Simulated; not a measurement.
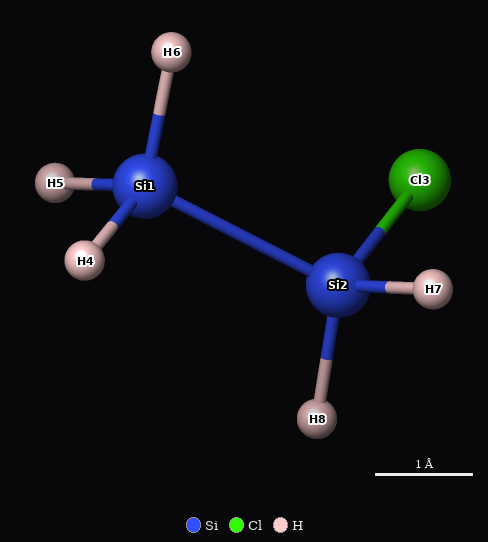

Fig. 1: The input geometry (ball-and-stick view, seen at a tilt; atoms are numbered from 1 in the order of the input).

## Si$_{2}$H$_{5}$Cl: geometry relaxation

The run: geometry relaxation of Si$_{2}$H$_{5}$Cl. Method and program: HF/STO-3G, RHF.

The geometry comes from this level: PBE0-D4/def2-TZVP. Figures and captions count atoms from 1; the log counts them from 0 in places.

**The input**
```yaml
basis:
  gaussian:
    orbitals: STO-3G
crystal:
  periodic: [false, false, false]
  atoms:
    - {symbol: Si, position_ang: [-0.706500, 0.881800, -0.390300]}
    - {symbol: Si, position_ang: [0.573400, -0.938800, 0.325900]}
    - {symbol: Cl, position_ang: [2.431600, -0.252900, 0.908000]}
    - {symbol: H, position_ang: [-2.053000, 0.410100, -0.813000]}
    - {symbol: H, position_ang: [-0.034300, 1.540700, -1.540000]}
    - {symbol: H, position_ang: [-0.854500, 1.855700, 0.722100]}
    - {symbol: H, position_ang: [-0.041800, -1.622800, 1.491400]}
    - {symbol: H, position_ang: [0.777200, -1.930900, -0.759900]}
hamiltonian:
  xc: hf
relax:
  f_tol: 0.002
output:
  orbitals: {seedname: orbitals}
```

Hardware: 1 thread of Arm Neoverse V1, 24 GiB of memory available, shared host.

Launched with:
```bash
dft run run.yaml --threads 1 --pin off --max-ram 3480MiB --events-out events.jsonl --progress --plain --runs-dir runs
```

**What the program printed**
```
The last accepted step is kept in runs//last_step.txt (removed where the run ends without a failure and the disk answers)
Functional definition: HF
  name "HF"
  exchange = exact_x
  correlation = 0
400 factors; integrals over basis functions are off by at most 7.7e-6 eV
mean field evaluation 1: about -27992.7598 eV, gradient 1.5e1 eV
mean field evaluation 2: about -27992.7879 eV, gradient 1.5e1 eV
mean field evaluation 4: about -27993.9319 eV, gradient 6.5e-1 eV
mean field evaluation 8: about -27993.9343 eV, gradient 1.1e-5 eV
mean field -27993.93433995 eV, -1028.7581120228 hartree, gradient 1.4e-5 eV, S^2 0.000000; 0 other end points of the search recorded, 0 dependent functions left out
the calculation of the forces begins
reference -27993.93433995 eV, -1028.7581120228 hartree; 25, 25 occupied and 7, 7 virtual orbitals, 400 factors
relax step   1: F+E_penalty+E_count = -27993.93433995 eV  Δ(F+E_penalty+E_count) = +0.000e0 eV  max|allowed force component| = 2.295e0 eV/Å  Δτ_max = 0.0000 Å  (24 SCF iters, accepted)
these checks for a lower state are left out or cut short: starts, cluster_reference, orbital_swaps, neighbouring_geometries, increment
400 factors; integrals over basis functions are off by at most 1.1e-5 eV
mean field -27994.26175338 eV, -1028.7701442445 hartree, gradient 1.3e-5 eV, S^2 0.000000; 0 other end points of the search recorded, 0 dependent functions left out
the calculation of the forces begins
reference -27994.26175338 eV, -1028.7701442445 hartree; 25, 25 occupied and 7, 7 virtual orbitals, 400 factors
relax step   2: F+E_penalty+E_count = -27994.26175338 eV  Δ(F+E_penalty+E_count) = -3.274e-1 eV  max|allowed force component| = 1.026e0 eV/Å  Δτ_max = 0.0960 Å  (24 SCF iters, accepted)
these checks for a lower state are left out or cut short: starts, cluster_reference, orbital_swaps, neighbouring_geometries, increment
400 factors; integrals over basis functions are off by at most 9.7e-6 eV
mean field evaluation 16: about -27994.2567 eV, gradient 1.4e0 eV
mean field -27994.29144037 eV, -1028.7712352213 hartree, gradient 1.8e-5 eV, S^2 0.000000; 0 other end points of the search recorded, 0 dependent functions left out
the calculation of the forces begins
reference -27994.29144037 eV, -1028.7712352213 hartree; 25, 25 occupied and 7, 7 virtual orbitals, 400 factors
relax step   3: F+E_penalty+E_count = -27994.29144037 eV  Δ(F+E_penalty+E_count) = -2.969e-2 eV  max|allowed force component| = 1.511e-1 eV/Å  Δτ_max = 0.0384 Å  (18 SCF iters, accepted)
these checks for a lower state are left out or cut short: starts, cluster_reference, orbital_swaps, neighbouring_geometries, increment
400 factors; integrals over basis functions are off by at most 1.0e-5 eV
mean field -27994.29560940 eV, -1028.7713884305 hartree, gradient 2.2e-5 eV, S^2 0.000000; 0 other end points of the search recorded, 0 dependent functions left out
the calculation of the forces begins
reference -27994.29560940 eV, -1028.7713884305 hartree; 25, 25 occupied and 7, 7 virtual orbitals, 400 factors
relax step   4: F+E_penalty+E_count = -27994.29560940 eV  Δ(F+E_penalty+E_count) = -4.169e-3 eV  max|allowed force component| = 4.915e-2 eV/Å  Δτ_max = 0.0298 Å  (17 SCF iters, accepted)
these checks for a lower state are left out or cut short: starts, cluster_reference, orbital_swaps, neighbouring_geometries, increment
400 factors; integrals over basis functions are off by at most 1.1e-5 eV
mean field -27994.29526401 eV, -1028.7713757374 hartree, gradient 1.5e-5 eV, S^2 0.000000; 0 other end points of the search recorded, 0 dependent functions left out
the calculation of the forces begins
reference -27994.29526401 eV, -1028.7713757374 hartree; 25, 25 occupied and 7, 7 virtual orbitals, 400 factors
relax step   5: F+E_penalty+E_count = -27994.29526401 eV  Δ(F+E_penalty+E_count) = +3.454e-4 eV  max|allowed force component| = 7.181e-2 eV/Å  Δτ_max = 0.0222 Å  (17 SCF iters, rejected (line search))
these checks for a lower state are left out or cut short: starts, cluster_reference, orbital_swaps, neighbouring_geometries, increment
400 factors; integrals over basis functions are off by at most 1.0e-5 eV
mean field evaluation 32: about -27994.2675 eV, gradient 3.3e-4 eV
mean field -27994.29594013 eV, -1028.7714005845 hartree, gradient 1.4e-5 eV, S^2 0.000000; 0 other end points of the search recorded, 0 dependent functions left out
the calculation of the forces begins
reference -27994.29594013 eV, -1028.7714005845 hartree; 25, 25 occupied and 7, 7 virtual orbitals, 400 factors
relax step   6: F+E_penalty+E_count = -27994.29594013 eV  Δ(F+E_penalty+E_count) = -3.307e-4 eV  max|allowed force component| = 2.430e-3 eV/Å  Δτ_max = 0.0103 Å  (19 SCF iters, accepted)
these checks for a lower state are left out or cut short: starts, cluster_reference, orbital_swaps, neighbouring_geometries, increment
400 factors; integrals over basis functions are off by at most 1.0e-5 eV
mean field -27994.29594254 eV, -1028.7714006729 hartree, gradient 1.4e-5 eV, S^2 0.000000; 0 other end points of the search recorded, 0 dependent functions left out
the calculation of the forces begins
reference -27994.29594254 eV, -1028.7714006729 hartree; 25, 25 occupied and 7, 7 virtual orbitals, 400 factors
relax step   7: F+E_penalty+E_count = -27994.29594254 eV  Δ(F+E_penalty+E_count) = -2.406e-6 eV  max|allowed force component| = 4.967e-4 eV/Å  Δτ_max = 0.0009 Å  (18 SCF iters, accepted)
```

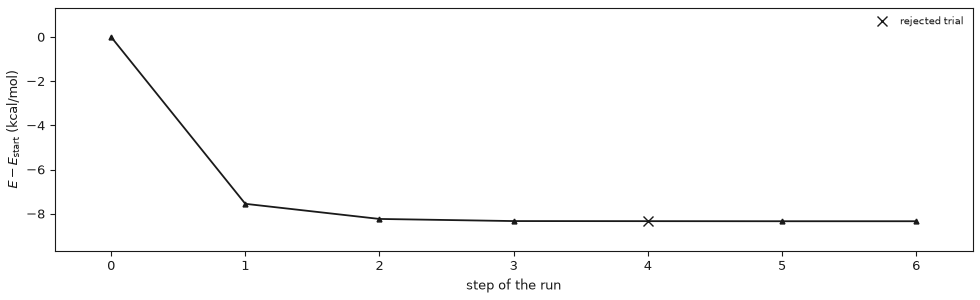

Fig. 2: Progress of the relaxation, step by step (the first geometry is step 0 here and step 1 in the log).

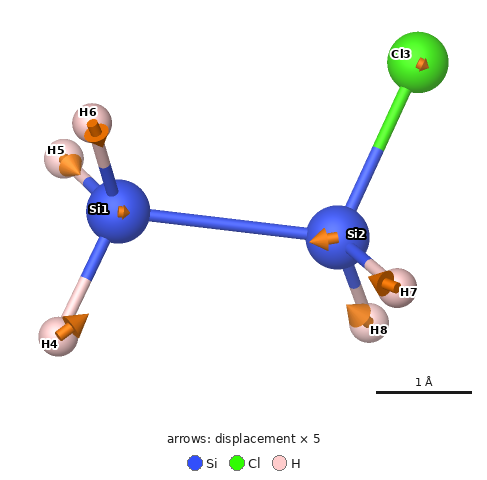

Fig. 3: The starting structure with the displacements as orange arrows, magnified 5 times (ball-and-stick view, seen at a tilt). The two geometries are laid on each other by the best rigid fit. The largest moves after the best rigid fit, 0.083 Å, are those of H4 and H7. Largest moves by element: H 0.083 Å, Si 0.062 Å, Cl 0.026 Å. Among the contacts that change: Si1–Si2 2.338 → 2.252 Å, Si1–H4 1.488 → 1.423 Å, Si2–H7 1.485 → 1.425 Å, Si2–Cl3 2.065 → 2.101 Å. Among the angles that change: Cl3–Si2–H7 107.7° → 105.7°. Over 6 geometry steps the energy falls by 8.34 kcal/mol. Largest force component: 2.3 eV/Å at the start, 0.0005 eV/Å at the end. The line search rejected the trial step at point 4 (counted from 0) and went back. (Atoms are counted from 1 in the order of the input.)

```
400 factors; integrals over basis functions are off by at most 1.0e-5 eV
mean field -27994.29594254 eV, -1028.7714006729 hartree, gradient 1.4e-5 eV, S^2 0.000000; 1 other end points of the search recorded, 0 dependent functions left out
the calculation of the forces begins
reference -27994.29594254 eV, -1028.7714006729 hartree; 25, 25 occupied and 7, 7 virtual orbitals, 400 factors
Total energy: -27994.29594254 eV, -1028.7714006729 hartree
Atom 0 at    -0.692337     0.861370    -0.382604 Å, force    -0.000402     0.000163    -0.000172 eV/Å
Atom 1 at     0.527747    -0.903041     0.304131 Å, force     0.000275    -0.000497     0.000173 eV/Å
Atom 2 at     2.438351    -0.277773     0.913471 Å, force    -0.000081     0.000083    -0.000089 eV/Å
Atom 3 at    -1.976655     0.398148    -0.784072 Å, force     0.000152     0.000251    -0.000024 eV/Å
Atom 4 at    -0.064863     1.498268    -1.488410 Å, force    -0.000078     0.000046     0.000324 eV/Å
Atom 5 at    -0.849466     1.798067     0.675732 Å, force     0.000070    -0.000079    -0.000274 eV/Å
Atom 6 at    -0.037559    -1.567823     1.430682 Å, force     0.000080     0.000025    -0.000042 eV/Å
Atom 7 at     0.746883    -1.864317    -0.724728 Å, force    -0.000016     0.000008     0.000105 eV/Å
Dipole moment:    -0.654810    -0.092051    -0.225650 e Å
```

**Trajectory as extended XYZ (Å, eV, eV/Å), 7 frames, from step=1 to step=7**
```
8
Properties=species:S:1:pos:R:3:forces:R:3 step=1 energy=-27993.93434
Si   -0.7065    0.8818   -0.3903   -0.0693   0.1196  -0.0438
Si    0.5734   -0.9388    0.3259   -2.2946  -0.7027  -0.7405
Cl    2.4316   -0.2529    0.9080    0.8022   0.1485   0.2717
H    -2.0530    0.4101   -0.8130    1.5627   0.5522   0.4903
H    -0.0343    1.5407   -1.5400   -0.8121  -0.7267   1.3061
H    -0.8545    1.8557    0.7221    0.1330  -1.0908  -1.2987
H    -0.0418   -1.6228    1.4914    0.7816   0.6838  -1.2104
H     0.7772   -1.9309   -0.7599   -0.1036   1.0161   1.2254
8
Properties=species:S:1:pos:R:3:forces:R:3 step=2 energy=-27994.26175
Si   -0.6874    0.8530   -0.3796   -0.4641   0.6514  -0.2592
Si    0.4986   -0.8893    0.2917    1.0265  -0.7723   0.4774
Cl    2.4242   -0.2818    0.9093   -0.1629   0.0591  -0.0671
H    -1.9710    0.4103   -0.7832   -0.1766  -0.1042  -0.0496
H    -0.0693    1.4980   -1.4792    0.1264   0.0100  -0.1322
H    -0.8465    1.7957    0.6659    0.0151   0.0531   0.1755
H    -0.0168   -1.5751    1.4266   -0.2209   0.0658   0.0343
H     0.7602   -1.8680   -0.7071   -0.1434   0.0371  -0.1792
8
Properties=species:S:1:pos:R:3:forces:R:3 step=3 energy=-27994.29144
Si   -0.6915    0.8532   -0.3812    0.0481   0.0814   0.0060
Si    0.5327   -0.9004    0.3055   -0.0220  -0.0431  -0.0020
Cl    2.4441   -0.2576    0.9132   -0.1511  -0.1036  -0.0409
H    -1.9766    0.3976   -0.7836   -0.0318  -0.0271  -0.0078
H    -0.0562    1.4846   -1.4841   -0.0157   0.0460  -0.0298
H    -0.8407    1.7850    0.6810   -0.0269   0.0502   0.0012
H    -0.0526   -1.5615    1.4254    0.1098  -0.0057   0.0088
H     0.7329   -1.8580   -0.7321    0.0896   0.0020   0.0645
8
Properties=species:S:1:pos:R:3:forces:R:3 step=4 energy=-27994.29561
Si   -0.6947    0.8616   -0.3835    0.0491  -0.0215   0.0210
Si    0.5304   -0.8992    0.3045   -0.0426  -0.0108  -0.0140
Cl    2.4429   -0.2872    0.9167    0.0166   0.0275   0.0022
H    -1.9778    0.3946   -0.7837   -0.0049  -0.0003  -0.0018
H    -0.0665    1.4972   -1.4888   -0.0040   0.0171  -0.0179
H    -0.8508    1.7971    0.6751   -0.0129   0.0204   0.0065
H    -0.0381   -1.5624    1.4298   -0.0028  -0.0153   0.0081
H     0.7466   -1.8588   -0.7259    0.0016  -0.0171  -0.0041
8
Properties=species:S:1:pos:R:3:forces:R:3 step=5 energy=-27994.29526 accepted=F
Si   -0.6875    0.8630   -0.3811   -0.0718  -0.0346  -0.0213
Si    0.5242   -0.9073    0.3034    0.0243   0.0516   0.0018
Cl    2.4307   -0.2700    0.9098    0.0429  -0.0156   0.0177
H    -1.9705    0.3950   -0.7812   -0.0094   0.0237  -0.0068
H    -0.0639    1.5004   -1.4888    0.0139  -0.0067   0.0052
H    -0.8485    1.8004    0.6760    0.0133  -0.0066   0.0066
H    -0.0387   -1.5711    1.4314   -0.0076  -0.0055   0.0011
H     0.7463   -1.8676   -0.7253   -0.0056  -0.0063  -0.0043
8
Properties=species:S:1:pos:R:3:forces:R:3 step=6 energy=-27994.29594
Si   -0.6923    0.8615   -0.3826    0.0000  -0.0009   0.0001
Si    0.5278   -0.9027    0.3041    0.0008  -0.0024   0.0006
Cl    2.4386   -0.2784    0.9137    0.0008   0.0011   0.0001
H    -1.9763    0.3974   -0.7838   -0.0012   0.0019  -0.0007
H    -0.0650    1.4982   -1.4886   -0.0005   0.0011   0.0001
H    -0.8496    1.7981    0.6758   -0.0003   0.0010  -0.0007
H    -0.0378   -1.5674    1.4305    0.0003  -0.0009  -0.0001
H     0.7467   -1.8638   -0.7250    0.0000  -0.0009   0.0005
8
Properties=species:S:1:pos:R:3:forces:R:3 step=7 energy=-27994.29594
Si   -0.6923    0.8614   -0.3826   -0.0004   0.0002  -0.0002
Si    0.5277   -0.9030    0.3041    0.0003  -0.0005   0.0002
Cl    2.4384   -0.2778    0.9135   -0.0001   0.0001  -0.0001
H    -1.9767    0.3981   -0.7841    0.0002   0.0003   0.0000
H    -0.0649    1.4983   -1.4884   -0.0001   0.0000   0.0003
H    -0.8495    1.7981    0.6757    0.0001  -0.0001  -0.0003
H    -0.0376   -1.5678    1.4307    0.0001   0.0000   0.0000
H     0.7469   -1.8643   -0.7247    0.0000   0.0000   0.0001
```

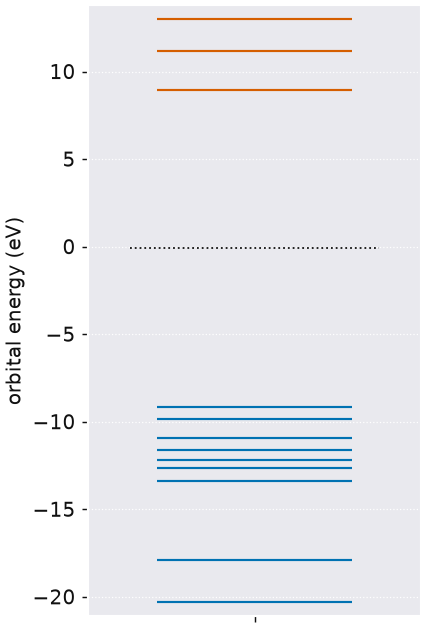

Fig. 4: Orbital energies near the frontier; the dotted line parts filled from empty levels, and levels within 0.02 eV of each other stand side by side. Highest filled −9.17 eV, lowest empty 8.96 eV, 18.13 eV apart.

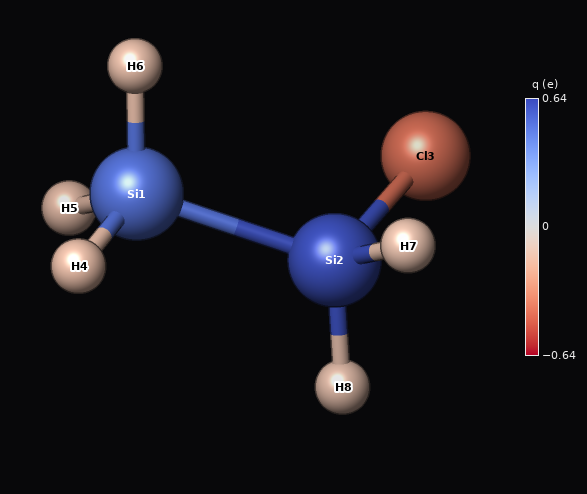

Fig. 5: Mulliken charges, as the colour of each atom (ball-and-stick view, seen at a tilt; atoms are numbered from 1 in the order of the input; Mulliken charges depend strongly on the basis). By element: Si +0.50 to +0.61, Cl −0.41 and H −0.15 to −0.13 e.

**Key numbers**

| quantity | value |
| --- | --- |
| outcome | converged |
| total energy | −1028.771401 hartree |
| basis functions | 32 |
| largest force | 0.001 eV/Å |
| SCF solution under orbital rotations | stable |
| HOMO | −9.17 eV |
| LUMO | 8.96 eV |
| dipole moment | 3.36 D |
| wall time | 3.9 s |
| peak memory | 0.088 GiB |
